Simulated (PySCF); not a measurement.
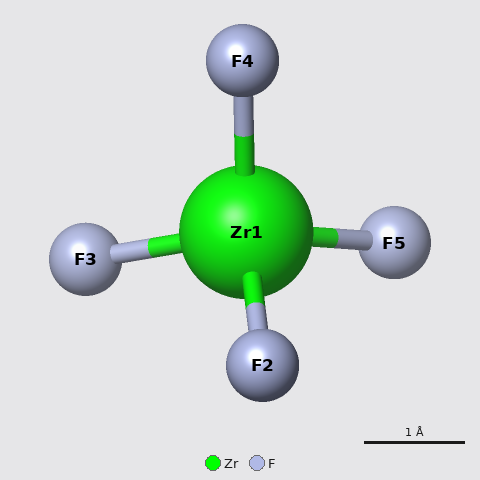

Atoms carry their numbers in the input. The species is neutral and a spin singlet. The geometry was computed by an optimisation with PBE/def2-SVP with core potentials.

Estimate the angles F2–Zr1–F3.

| angle | degrees |
| --- | --- |
| F2–Zr1–F3 | 109.5 |

The search tried a few shapes and spins; others may lie lower.

Timing: the calculation behind this (5 atoms in its input) took 10 s on 4 threads (processor not recorded).
